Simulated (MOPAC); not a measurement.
**C3H8Si (SMILES C=C[SiH2]C) at MNDOD**

What is the vertical electron affinity of C3H8Si at MNDOD? The job is set up through an ASE script.

The results are computed with MOPAC 23.2.5.

4 further runs of the same task are left out: 2 that didn't finish, 2 set aside as unsound or not needed.

**1. Starting point**

The species is C3H8Si (12 atoms), meant as a singlet with charge 0. As SMILES, `C=C[SiH2]C`. The coordinates come from a GFN2-xTB relaxation. This is one conformer, not always the lowest.

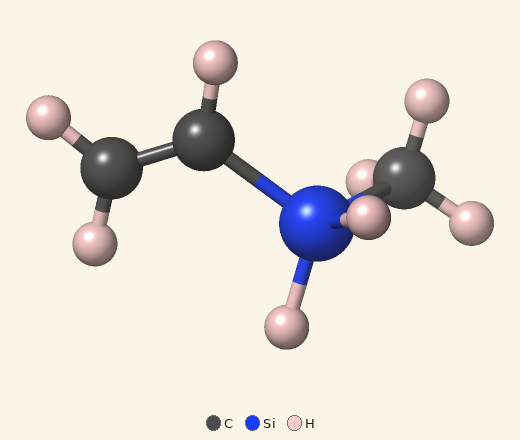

Viewed from a chosen angle; carbon dark grey, silicon blue, hydrogen pink.

**2. Energy and gradient at MNDOD**

Contents of calc.py:

```python
from ase.calculators.mopac import MOPAC
from ase import Atoms

mol = Atoms(
    ['C', 'C', 'Si', 'C', 'H', 'H', 'H', 'H', 'H', 'H', 'H', 'H'],
    positions=[
        [-1.691720, 1.443480, 0.027080],
        [-0.454910, 1.106880, 0.357020],
        [0.150720, -0.656260, 0.633740],
        [1.394620, -1.092960, -0.735490],
        [-2.463860, 0.701240, -0.098910],
        [-1.997850, 2.466820, -0.133980],
        [0.274480, 1.901700, 0.469840],
        [0.814550, -0.733170, 1.943540],
        [-0.984340, -1.585930, 0.595400],
        [2.239190, -0.409310, -0.736490],
        [0.933220, -1.045130, -1.718240],
        [1.785900, -2.097370, -0.603500],
    ],
)
calc = MOPAC(label="job", method="MNDOD", task="1SCF GRADIENTS MULLIK DISP AUX(PRECISION=9) THREADS=1", charge=0)
mol.calc = calc
epot = mol.get_potential_energy()
print("E =", round(epot, 6), "eV")
print("forces (eV/A):")
for sym, f in zip(mol.get_chemical_symbols(), mol.get_forces()):
    print(f"{sym:2s} {f[0]:10.5f} {f[1]:10.5f} {f[2]:10.5f}")
print("dipole (e A):", mol.get_dipole_moment().round(4))
```

Run with:

```
$ export ASE_MOPAC_COMMAND="mopac PREFIX.mop > /dev/null 2>&1"
$ python calc.py
```

What it wrote:

```text
E = -0.063006 eV
forces (eV/A):
C    -0.72476    0.01905   -0.17837
C     1.19046   -1.37854    0.47360
Si   -0.17059    0.30618    0.29350
C    -0.97804    0.23594    1.12227
H    -0.72130   -0.22640   -0.15250
H    -0.28983    0.40063   -0.09897
H     0.67835    0.36703    0.14757
H    -0.50897   -0.02677   -0.91535
H     0.80141    0.59229    0.08198
H     0.89706    0.79222    0.07246
H    -0.57742    0.06396   -1.03984
H     0.40362   -1.14558    0.19364
dipole (e A): [-0.0254  0.1326 -0.1745]
```

The calculator wrote job.mop:

```
MNDOD 1SCF GRADIENTS MULLIK DISP AUX(PRECISION=9) THREADS=1 RELSCF=0.0001 
Title: ASE calculation

 C  -1.69172 1 1.44348 1 0.02708 1
 C  -0.45491 1 1.10688 1 0.35702 1
 Si 0.15072 1 -0.65626 1 0.63374 1
 C  1.39462 1 -1.09296 1 -0.73549 1
 H  -2.46386 1 0.70124 1 -0.09891 1
 H  -1.99785 1 2.46682 1 -0.13398 1
 H  0.27448 1 1.9017 1 0.46984 1
 H  0.81455 1 -0.73317 1 1.94354 1
 H  -0.98434 1 -1.58593 1 0.5954 1
 H  2.23919 1 -0.40931 1 -0.73649 1
 H  0.93322 1 -1.04513 1 -1.71824 1
 H  1.7859 1 -2.09737 1 -0.6035 1
```

It took 0.24 s on 1 thread of Arm Neoverse N1, shared host.

**3. The doublet anion at the same level**

Contents of mol.xyz:

```xyz
12

C     -1.691720     1.443480     0.027080
C     -0.454910     1.106880     0.357020
Si     0.150720    -0.656260     0.633740
C      1.394620    -1.092960    -0.735490
H     -2.463860     0.701240    -0.098910
H     -1.997850     2.466820    -0.133980
H      0.274480     1.901700     0.469840
H      0.814550    -0.733170     1.943540
H     -0.984340    -1.585930     0.595400
H      2.239190    -0.409310    -0.736490
H      0.933220    -1.045130    -1.718240
H      1.785900    -2.097370    -0.603500
```

Contents of calc.py:

```python
from ase.calculators.mopac import MOPAC
from ase.io import read

molecule = read("mol.xyz")
pm = MOPAC(label="job", method="MNDOD", task="1SCF GRADIENTS RHF MULLIK DISP OPEN(1,1) THREADS=1 AUX(PRECISION=6) DOUBLET", charge=-1)
molecule.calc = pm
e = molecule.get_potential_energy()
print(f"heat of formation: {e:.6f} eV")
print("forces (eV/A):")
for sym, f in zip(molecule.get_chemical_symbols(), molecule.get_forces()):
    print(f"{sym:2s} {f[0]:10.5f} {f[1]:10.5f} {f[2]:10.5f}")
print("dipole (e A):", molecule.get_dipole_moment().round(4))
```

Run with:

```
$ export ASE_MOPAC_COMMAND="mopac PREFIX.mop > /dev/null 2>&1"
$ python calc.py
```

What it wrote:

```text
heat of formation: 0.427746 eV
forces (eV/A):
C    -4.64887    0.86875   -1.21696
C     5.91856   -3.99388    1.72726
Si   -1.72076    3.89827   -0.08537
C    -0.78169   -0.24867    1.08897
H    -0.76970   -0.19215   -0.17030
H    -0.31157    0.37558   -0.08813
H     0.70781    0.23870    0.18663
H    -0.21506   -0.57990   -0.72987
H     0.94770   -0.01770    0.14350
H     0.88001    0.79035    0.06807
H    -0.55554    0.08364   -0.99777
H     0.54911   -1.22298    0.07396
dipole (e A): [ 0.6721 -0.6425 -0.2124]
```

The calculator wrote job.mop:

```
MNDOD 1SCF GRADIENTS RHF MULLIK DISP OPEN(1,1) THREADS=1 AUX(PRECISION=6) DOUBLET RELSCF=0.0001 CHARGE=-1 
Title: ASE calculation

 C  -1.69172 1 1.44348 1 0.02708 1
 C  -0.45491 1 1.10688 1 0.35702 1
 Si 0.15072 1 -0.65626 1 0.63374 1
 C  1.39462 1 -1.09296 1 -0.73549 1
 H  -2.46386 1 0.70124 1 -0.09891 1
 H  -1.99785 1 2.46682 1 -0.13398 1
 H  0.27448 1 1.9017 1 0.46984 1
 H  0.81455 1 -0.73317 1 1.94354 1
 H  -0.98434 1 -1.58593 1 0.5954 1
 H  2.23919 1 -0.40931 1 -0.73649 1
 H  0.93322 1 -1.04513 1 -1.71824 1
 H  1.7859 1 -2.09737 1 -0.6035 1
```

Run time: 0.95 s. Hardware: 1 thread of Arm Neoverse N1, shared host.

**4. Outcome**

Level: MNDOD.

| quantity | value |
| --- | --- |
| singlet C3H8Si: total energy | -21.44810 Eh |
| singlet C3H8Si: dipole moment | 1.06 D |
| singlet C3H8Si: HOMO energy | -10.65 eV |
| singlet C3H8Si: LUMO energy | 0.81 eV |
| singlet C3H8Si: HOMO–LUMO gap | 11.46 eV |
| singlet C3H8Si: heat of formation at this unrelaxed shape | -1.5 kcal/mol |
| singlet C3H8Si: largest force on an atom | 1.882 eV/Å |
| doublet anion: total energy | -21.43007 Eh |
| doublet anion: heat of formation at this unrelaxed shape | 9.9 kcal/mol |
| doublet anion: largest force on an atom | 7.346 eV/Å |
| vertical electron affinity (to the doublet anion) | -0.491 eV |

In words: The anion lies 0.49 eV (47.4 kJ/mol) above the neutral: the electron isn't bound at this level. The largest force (singlet C3H8Si) is 1.88 eV/Å: the shape isn't a stationary point for this species at this level. Mulliken charges (singlet C3H8Si) run from -0.71 on C2 to +2.00 on Si3. Mulliken charges (doublet anion) run from -0.81 on C2 to +1.87 on Si3.
